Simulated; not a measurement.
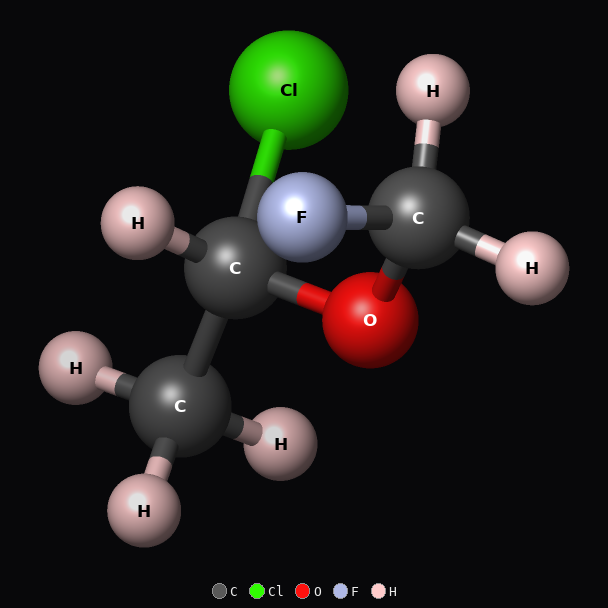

Starting geometry of the run.

Input:

```yaml
crystal:
  periodic: [false, false, false]
  atoms:
    - {symbol: C, position_ang: [-1.553445, -0.426606, -0.774746]}
    - {symbol: C, position_ang: [-0.352871, -0.400825, 0.123441]}
    - {symbol: Cl, position_ang: [-0.885659, -0.403637, 1.861563]}
    - {symbol: O, position_ang: [0.388635, 0.738778, -0.158232]}
    - {symbol: C, position_ang: [1.640500, 0.795198, 0.414893]}
    - {symbol: F, position_ang: [2.472606, -0.145582, -0.148093]}
    - {symbol: H, position_ang: [-2.150559, 0.473331, -0.624949]}
    - {symbol: H, position_ang: [-2.165693, -1.302061, -0.562988]}
    - {symbol: H, position_ang: [-1.219486, -0.462845, -1.813852]}
    - {symbol: H, position_ang: [0.259507, -1.298945, 0.032289]}
    - {symbol: H, position_ang: [2.042853, 1.783917, 0.194696]}
    - {symbol: H, position_ang: [1.600511, 0.594277, 1.489876]}
basis:
  gaussian: {orbitals: def2-SVP}
magnetization: {spin_polarized: true, initial_magnetization: 0}
hamiltonian: {xc: {name: PBE}}
md: {timestep: 0.5 fs, n_steps: 50, ensemble: nve, temperature: 700, initial_velocities: maxwell_boltzmann, seed: 19}
```

Command:

```sh
dft run in.yaml --threads 4 --pin off --events-out ev --progress --plain --max-ram 10444MiB
```

What the program printed (its end):

```
mean field -20470.72562843 eV, -752.2852912887 hartree, gradient 1.2e-5 eV, S^2 0.000000; 1 other end points of the search recorded, 0 dependent functions left out
the calculation of the forces begins
reference -20470.72566060 eV, -752.2852924708 hartree; 29, 29 occupied and 89, 89 virtual orbitals, 1308 factors
md step    50: t =    25.00 fs  T =   311.6 K  F+E_penalty+E_count = -20470.72562843 eV  E_kin = 0.402789 eV  conserved = -20470.32283911 eV  (34 SCF iters)
Total energy: -20470.72566060 eV, -752.2852924708 hartree
Atom 0 at    -1.533245    -0.448466    -0.767896 Å, force    -0.261236     1.328613     0.151867 eV/Å
Atom 1 at    -0.304461    -0.405707     0.062365 Å, force    -0.220387     1.765916     0.316252 eV/Å
Atom 2 at    -0.861897    -0.426444     1.888616 Å, force     0.283375     0.064421    -0.568945 eV/Å
Atom 3 at     0.388862     0.826761    -0.271955 Å, force     0.346259    -1.217960     1.460379 eV/Å
Atom 4 at     1.651265     0.805867     0.417150 Å, force    -0.968628     2.179606     2.066778 eV/Å
Atom 5 at     2.370270    -0.175327    -0.081243 Å, force     1.667482    -1.747094    -0.796442 eV/Å
Atom 6 at    -1.984582     0.555488    -0.616600 Å, force    -0.293392    -0.168796    -0.142039 eV/Å
Atom 7 at    -2.253795    -1.205666    -0.512983 Å, force    -0.486406    -0.788278     0.507265 eV/Å
Atom 8 at    -1.315344    -0.539570    -1.820864 Å, force     0.449261    -0.088317    -0.989566 eV/Å
Atom 9 at     0.358641    -1.256077     0.008055 Å, force     0.568504    -0.666293    -0.045885 eV/Å
Atom 10 at     2.259787     1.809709     0.289236 Å, force    -1.432140    -1.240820    -0.004686 eV/Å
Atom 11 at     1.446114     0.581568     1.581107 Å, force     0.347309     0.579003    -1.954978 eV/Å
Dipole moment:     0.045641    -0.013144    -0.190427 e Å
```

The calculation finished and met its thresholds.

Time and hardware: the run behind this (12 atoms in its input) needed 51 s of wall time on 4 threads of Intel Xeon 6975P-C. The host was shared with other jobs. The program was a development build.
